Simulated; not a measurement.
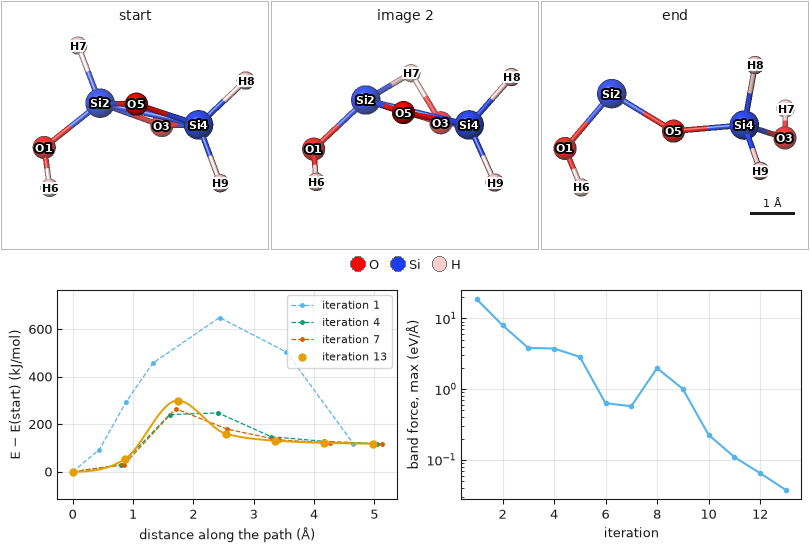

A search for the minimum-energy path of Si$_{2}$H$_{4}$O$_{3}$ by the nudged elastic band. Images are numbered from 0 (start) to 6 (end). The plot follows the band through its iterations. A ball-and-stick model, seen at a tilt.

Theory: RKS PBE0-D4/def2-SVP. Run with 5 movable images; climbing image; force threshold 0.05 eV/Å; iteration limit 60; starting path through a guess of the saddle point.

### Judge this run.

The result is final at these settings. The band converged in 13 iterations. The largest component of the band force went from 19 to 0.038 eV/Å. The climbing image converged on the top of the path. Its vibrational analysis gives one imaginary mode (1495i cm⁻¹), as a transition state must have. The first iteration put the highest image at 648.7 kJ/mol. The highest point, image 2, lies 299.1 kJ/mol above the start and 181.2 kJ/mol above the end; the end is at +117.9 kJ/mol relative to the start.

Cost: 85 s on 2 threads of Intel(R) Xeon(R) 6975P-C (Granite Rapids), with other jobs on the host, peak memory 0.23 GiB.
